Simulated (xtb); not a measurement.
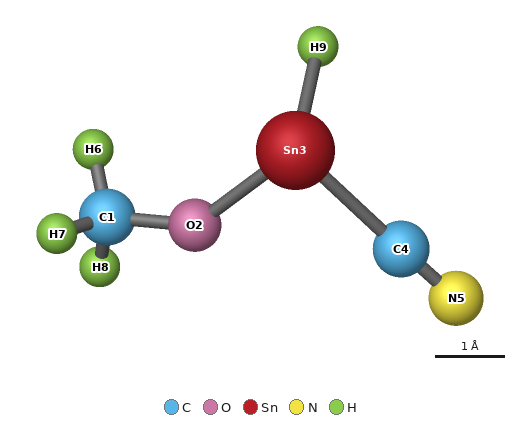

Figure 1. The structure as given in the input (ball-and-stick view, seen at a tilt; atoms are numbered from 1 in the order of the input). Sticks mark near contacts. Bond lengths as drawn: C–H 1.09 to 1.10 Å, C–N 1.14 Å, C–O 1.38 Å, C–Sn 2.26 Å, H–Sn 1.97 Å and O–Sn 2.06 Å.

## Frequency calculation of C₂H₄NOSn (part 1 of 2)

C₂H₄NOSn, multiplicity 2, SMILES C[O][SnH][C]#N, computed with GFN2-xTB (xtb 6.7.1).

The geometry was optimised with GFN2-xTB.

Input file (struc.tmol)
```
$coord
      0.852020817810     -3.038641813876     -1.062177260130  c
      0.756306189598     -0.460809715490     -0.629864614599  o
      0.943124514278      2.152643720345      2.254008629670  sn
     -1.176071053661      4.962401906006     -0.157092932740  c
     -2.230481539418      6.429415193814     -1.344048808879  n
      0.068786030936     -4.137687630697      0.501495518953  h
      2.792882931368     -3.655278345602     -1.432336813421  h
     -0.267509630202     -3.425695518722     -2.760020594061  h
     -1.739058260709      1.173671101483      4.630017977946  h
$end
```

File xcontrol
```
$chrg 0
$spin 1
$hess
   step=0.002
$end
```

Hardware: 1 thread of Intel Xeon @ 2.70GHz, 189 GiB of memory available, shared host.

Run as:
```bash
xtb struc.tmol --hess -I xcontrol -P 1 | tee run.log
```

The program's output
```
* xtb version 6.7.1
   ID    Z sym.   atoms
    1    6 c      1, 4
    2    8 o      2
    3   50 sn     3
    4    7 n      5
    5    1 h      6-9

           -------------------------------------------------
          |                Calculation Setup                |
           -------------------------------------------------

          program call               : xtb struc.tmol --hess -I xcontrol -P 1
          coordinate file            : struc.tmol
          omp threads                :                     1

           -------------------------------------------------
          |                 G F N 2 - x T B                 |
           -------------------------------------------------

      * Hamiltonian:
        H0-scaling (s, p, d)           1.850000    2.230000    2.230000
        zeta-weighting                 0.500000
      * Dispersion:
        s8                             2.700000
        a1                             0.520000
        a2                             5.000000
        s9                             5.000000
      * Repulsion:
        kExp                           1.500000    1.000000
        rExp                           1.000000
      * Coulomb:
        alpha                          2.000000
        third order                    shell-resolved
        anisotropic                    true
        a3                             3.000000
        a5                             4.000000
        cn-shift                       1.200000
        cn-exp                         4.000000
        max-rad                        5.000000

          ...................................................
          :                      SETUP                      :
          :.................................................:
          :  # basis functions                  30          :
          :  # atomic orbitals                  29          :
          :  # shells                           15          :
          :  # electrons                        27          :
          :  max. iterations                   250          :
          :  Hamiltonian                  GFN2-xTB          :
          :  restarted?                      false          :
          :  GBSA solvation                  false          :
          :  PC potential                    false          :
          :  electronic temp.          300.0000000     K    :
          :  accuracy                    1.0000000          :
          :  -> integral cutoff          0.2500000E+02      :
          :  -> integral neglect         0.1000000E-07      :
          :  -> SCF convergence          0.1000000E-05 Eh   :
          :  -> wf. convergence          0.1000000E-03 e    :
          :  Broyden damping             0.4000000          :
          :  net charge                          0          :
          :  unpaired electrons                  1          :
          ...................................................

 iter      E             dE          RMSdq      gap      omega  full diag
   1    -14.1253449 -0.141253E+02  0.144E+01    1.31       0.0  T
   2    -14.4049303 -0.279585E+00  0.141E+01    0.45       1.0  T
   3    -15.4003622 -0.995432E+00  0.607E+00    3.24       1.0  T
   4    -15.4357849 -0.354226E-01  0.361E+00    3.87       1.0  T
   5    -15.4818340 -0.460491E-01  0.127E+00    3.63       1.0  T
   6    -15.4839096 -0.207559E-02  0.924E-01    3.78       1.0  T
   7    -15.4835618  0.347753E-03  0.632E-01    3.75       1.0  T
   8    -15.4854993 -0.193747E-02  0.353E-01    3.72       1.0  T
   9    -15.4859990 -0.499777E-03  0.131E-01    3.74       1.0  T
  10    -15.4859966  0.244946E-05  0.575E-02    3.74       1.0  T
  11    -15.4860059 -0.929433E-05  0.341E-02    3.75       1.0  T
  12    -15.4860094 -0.353331E-05  0.164E-02    3.74       2.0  T
  13    -15.4860103 -0.898715E-06  0.208E-03    3.74      16.0  T
  14    -15.4860103 -0.108302E-07  0.153E-03    3.74      21.8  T
  15    -15.4860103 -0.291698E-08  0.102E-03    3.74      32.8  T
  16    -15.4860103 -0.385795E-08  0.159E-04    3.74     209.4  T
  17    -15.4860103 -0.106851E-09  0.735E-05    3.74     453.5  T

   *** convergence criteria satisfied after 17 iterations ***

         #    Occupation            Energy/Eh            Energy/eV
      -------------------------------------------------------------
         1        2.0000           -0.8351218             -22.7248
       ...           ...                  ...                  ...
         8        2.0000           -0.5091188             -13.8538
         9        2.0000           -0.4945222             -13.4566
        10        2.0000           -0.4931796             -13.4201
        11        2.0000           -0.4289611             -11.6726
        12        2.0000           -0.4277694             -11.6402
        13        2.0000           -0.4211201             -11.4593
        14        1.0000           -0.3879320             -10.5562 (HOMO)
        15                         -0.2503101              -6.8113 (LUMO)
        16                         -0.2444682              -6.6523
        17                         -0.2053337              -5.5874
        18                         -0.1771671              -4.8210
        19                         -0.1298029              -3.5321
       ...                                ...                  ...
        29                          0.9511178              25.8812
      -------------------------------------------------------------
                  HL-Gap            0.1376220 Eh            3.7449 eV
             Fermi-level           -0.3618233 Eh           -9.8457 eV

 SCC (total)                   0 d,  0 h,  0 min,  0.006 sec
 SCC setup                      ...        0 min,  0.000 sec (  1.284%)
 Dispersion                     ...        0 min,  0.000 sec (  1.866%)
 classical contributions        ...        0 min,  0.000 sec (  0.200%)
 integral evaluation            ...        0 min,  0.001 sec ( 14.819%)
 iterations                     ...        0 min,  0.004 sec ( 58.506%)
 molecular gradient             ...        0 min,  0.001 sec ( 21.562%)
 printout                       ...        0 min,  0.000 sec (  1.552%)

         :::::::::::::::::::::::::::::::::::::::::::::::::::::
         ::                     SUMMARY                     ::
         :::::::::::::::::::::::::::::::::::::::::::::::::::::
         :: total energy             -15.322349094204 Eh    ::
         :: gradient norm              0.000038829134 Eh/a0 ::
         :: HOMO-LUMO gap              3.744884435954 eV    ::
         ::.................................................::
         :: SCC energy               -15.486004971632 Eh    ::
         :: -> isotropic ES            0.019499714443 Eh    ::
         :: -> anisotropic ES          0.002464217953 Eh    ::
         :: -> anisotropic XC          0.014650448515 Eh    ::
         :: -> dispersion             -0.005233234377 Eh    ::
         :: repulsion energy           0.163655877428 Eh    ::
         :: add. restraining           0.000000000000 Eh    ::
         :: total charge               0.000000000030 e     ::
         :::::::::::::::::::::::::::::::::::::::::::::::::::::

           -------------------------------------------------
          |                Numerical Hessian                |
           -------------------------------------------------
step length          :   0.00200
SCC accuracy         :   0.30000
Hessian scale factor :   1.00000
frozen atoms in %    :   0.00000    0
RMS gradient         :   0.00004
estimated CPU  time      0.00 min

writing file <hessian>.

 projected vibrational frequencies (cm⁻¹)
eigval :       -0.00    -0.00    -0.00    -0.00     0.00     0.00
eigval :       55.47    79.47    90.82   144.82   186.52   223.89
eigval :      267.80   294.99   323.53   346.75   841.32  1068.66
eigval :     1107.25  1141.40  1403.85  1455.10  1465.17  2305.59
eigval :     2900.56  2915.72  2934.89
           -------------------------------------------------
          |                Property Printout                |
           -------------------------------------------------

    * Orbital Energies and Occupations

         #    Occupation            Energy/Eh            Energy/eV
      -------------------------------------------------------------
         1        2.0000           -0.8351230             -22.7249
         2        2.0000           -0.6811376             -18.5347
         3        2.0000           -0.6533695             -17.7791
         4        2.0000           -0.6119838             -16.6529
         5        2.0000           -0.5329584             -14.5025
         6        2.0000           -0.5324970             -14.4900
         7        2.0000           -0.5276130             -14.3571
         8        2.0000           -0.5091187             -13.8538
         9        2.0000           -0.4945220             -13.4566
        10        2.0000           -0.4931794             -13.4201
        11        2.0000           -0.4289610             -11.6726
        12        2.0000           -0.4277691             -11.6402
        13        2.0000           -0.4211199             -11.4593
        14        1.0000           -0.3879320             -10.5562 (HOMO)
        15                         -0.2503102              -6.8113 (LUMO)
        16                         -0.2444683              -6.6523
        17                         -0.2053344              -5.5874
        18                         -0.1771676              -4.8210
        19                         -0.1298035              -3.5321
        20                         -0.1029432              -2.8012
        21                         -0.0898153              -2.4440
        22                         -0.0474111              -1.2901
        23                          0.1281988               3.4885
        24                          0.1599508               4.3525
        25                          0.1962209               5.3394
       ...                                ...                  ...
        29                          0.9511179              25.8812
      -------------------------------------------------------------
                  HL-Gap            0.1376218 Eh            3.7449 eV
             Fermi-level           -0.3618233 Eh           -9.8457 eV

     #   Z          covCN         q      C6AA      α(0)
     1   6 c        3.634     0.060    19.953     6.429
     2   8 o        1.610    -0.396    20.801     6.156
     3  50 sn       2.343     0.388   403.402    41.203
     4   6 c        1.765     0.027    30.559     8.938
     5   7 n        0.911    -0.132    23.855     7.064
     6   1 h        0.924     0.027     2.624     2.533
     7   1 h        0.924     0.039     2.467     2.456
     8   1 h        0.924     0.062     2.172     2.305
     9   1 h        0.720    -0.075     5.018     3.549
```

The xtb run behind this (9 atoms in its input) took 0.39 s on one thread of Intel Xeon at 2.7 GHz. The machine was shared with other jobs, which can slow a run.
